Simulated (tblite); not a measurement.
**MoF$_{4}$ (charge +1): frequency calculation**

The run: frequency calculation of MoF$_{4}$, charge +1, multiplicity 2. Method and program: GFN2-xTB harmonic vibrations, gas phase (tblite 0.8.0).

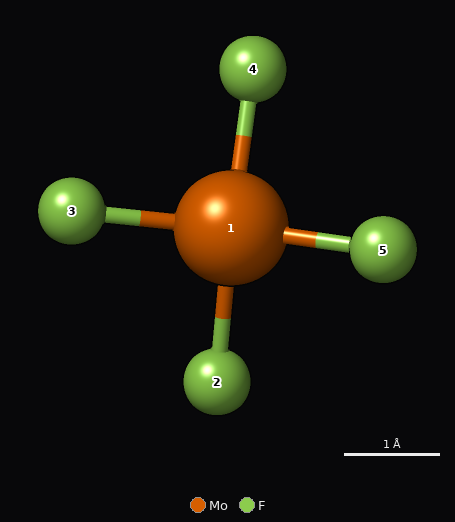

*The structure (ball-and-stick view, seen on its broad side; atoms are numbered from 1 in the order of the input). Sticks mark near contacts.*

Bond lengths as drawn: F–Mo 1.70 Å.

### Results in brief

```tsv
quantity	value
outcome	converged
total energy	−561.4697 eV
zero-point energy	5.3610 kcal/mol
hardware	1 CPU thread, shared host
peak memory	0.34 GiB
```

### Input file
```
{"job": {"kind": "ir", "xc": "GFN2-xTB", "basis": "xTB"}, "charge": 1, "multiplicity": 2}
Mo     0.007829     0.003816    -0.017017
F      0.587104    -0.568825     1.473693
F      1.543863     0.558254    -0.484589
F     -0.782308     1.085640    -1.061769
F     -1.318955    -1.056696     0.007599
```

The first line tells a small driver script what to run in tblite; the rest is the geometry in Å.

Command:
```bash
OMP_NUM_THREADS=1 python <driver script> task.json out
```

### Log
```
mode    cm-1     km/mol
  1     163.5      0.00
  2     197.2     26.78
  3     243.4     49.50
  4     243.5     49.49
  5     324.4      0.00
  6     581.3     15.88
  7     617.0      0.00
  8     689.8     71.15
  9     690.1     71.34
ZPE 22.431  H(298)-E 40.544  G(298)-E -56.004 kJ/mol  S 323.82 J/(mol K)
```

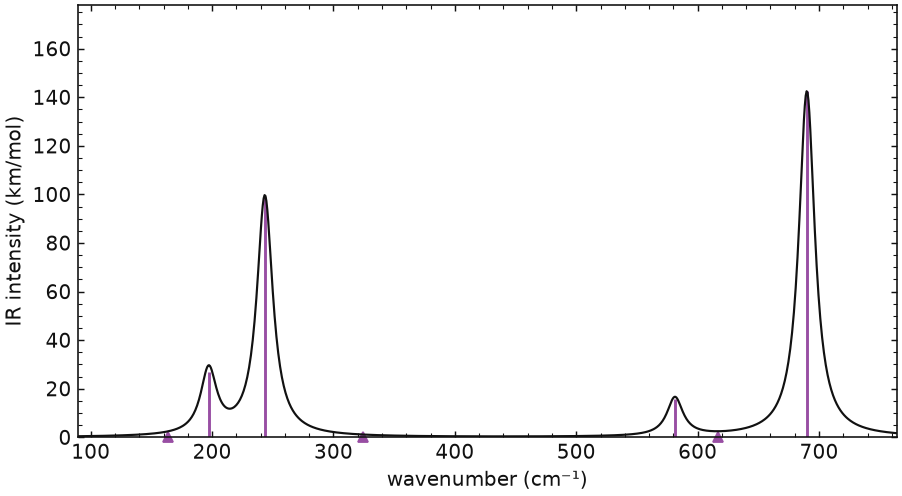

*Harmonic infrared spectrum, unscaled: sticks (degenerate modes added up, dark ones marked on the axis) with a Lorentzian envelope of 16 cm⁻¹ full width, scaled to the tallest stick.*

9 modes from 164 to 690 cm⁻¹, none imaginary. The strongest line is at 690 cm⁻¹ (142 km/mol). All modes, in cm⁻¹ (km/mol): 164 (0.0), 197 (27), 243 (50), 244 (49), 324 (0.0), 581 (15.9), 617 (0.0), 690 (71), 690 (71).

Timing: the GFN2-xTB harmonic vibrations run behind this (5 atoms in its input) took 0.16 s of wall time on one thread of Intel Xeon Platinum 8259CL. The machine was shared with other jobs.
